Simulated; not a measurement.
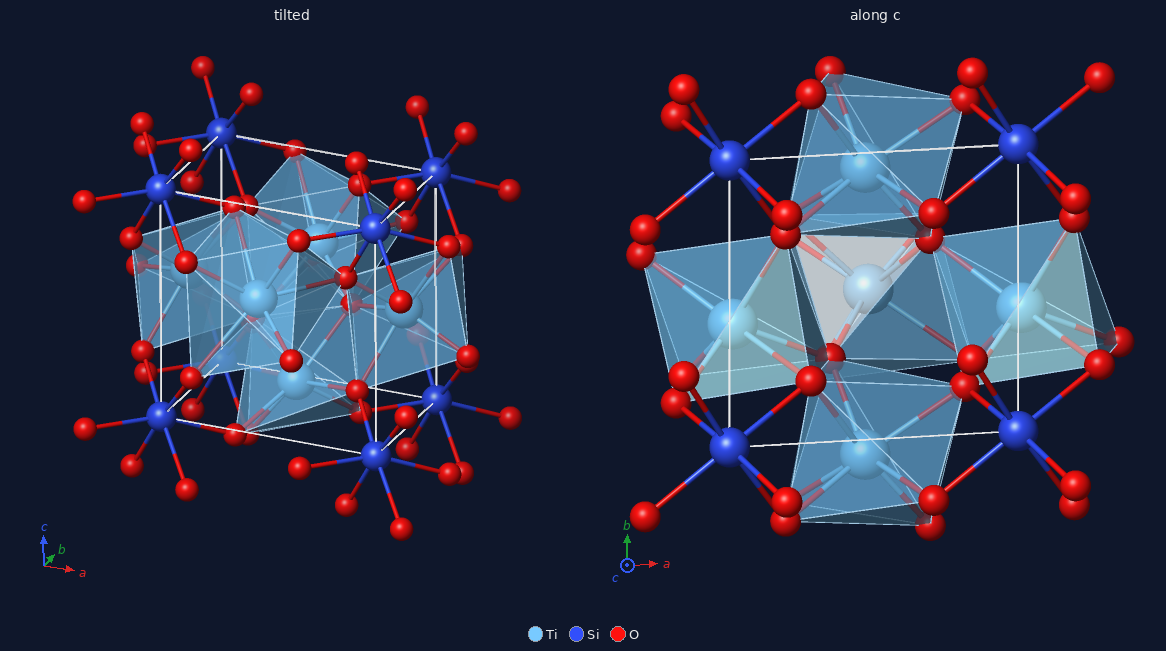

Structure drawing (polyhedral), viewed slightly off an axis and along the c axis. The frame is the unit cell; atoms at its boundary are shown with their periodic copies. Some neighbours outside the box are added.

Ti3SiO8, a = 4.741 Å, b = 4.670 Å, c = 5.067 Å, α = 90.75°, β = 97.12°, γ = 86.67°. It goes back to a structure type filled with these elements by a generator (whether the compound takes this form wasn't checked). Earlier steps of the study, as a rule a relaxation of our own, may have changed the cell and positions, so they can lie some per cent off the listed ones. The program was used for an electronic-structure calculation on it.

This one geometry was computed with an electronic-structure code (DFT, plane waves, PAW) at four levels of theory: r2SCAN, PBE, PBE0 and HSE06. It was relaxed beforehand with r2SCAN.

Which level gives the highest pressure at this volume, and what does that say about its equilibrium volume?

Answer. Highest: PBE (6.4 GPa), which points to the largest equilibrium volume. Lowest, with the smallest volume: PBE0 (-3.1 GPa) and HSE06 (-3.0 GPa). Levels within 0.5 GPa of each other can't be told apart.

How does the band gap change with the level of theory?

Answer. PBE: a gap of 2.44 eV, indirect; r2SCAN: a gap of 2.79 eV, indirect; HSE06: a gap of 3.96 eV, indirect; PBE0: a gap of 4.72 eV, indirect.

Collect the results in a table.

Answer.
| level | cutoff (eV) | k-mesh of the run's cell | gap (eV) | pressure (GPa) |
| --- | --- | --- | --- | --- |
| r2SCAN | 500 | 6×6×6 | 2.79 | 0.0 |
| PBE | 420 | 6×6×6 | 2.44 | 6.4 |
| PBE0 | 420 | 4×4×4 | 4.72 | -3.1 |
| HSE06 | 420 | 4×4×4 | 3.96 | -3.0 |

Gaps are taken on the k-mesh, the band path or extra points of each run.

Wall time of the runs with 12 atoms in the input: r2SCAN single point, 12 s; PBE band structure, 16 s; PBE0 single point, 86 s; HSE06 single point, 96 s. They ran on one NVIDIA H100 GPU, with 2 threads of AMD EPYC 7R13 (Zen 3). The times give a sense of scale, and aren't a controlled comparison. The hosts were shared, and the program was a development build.
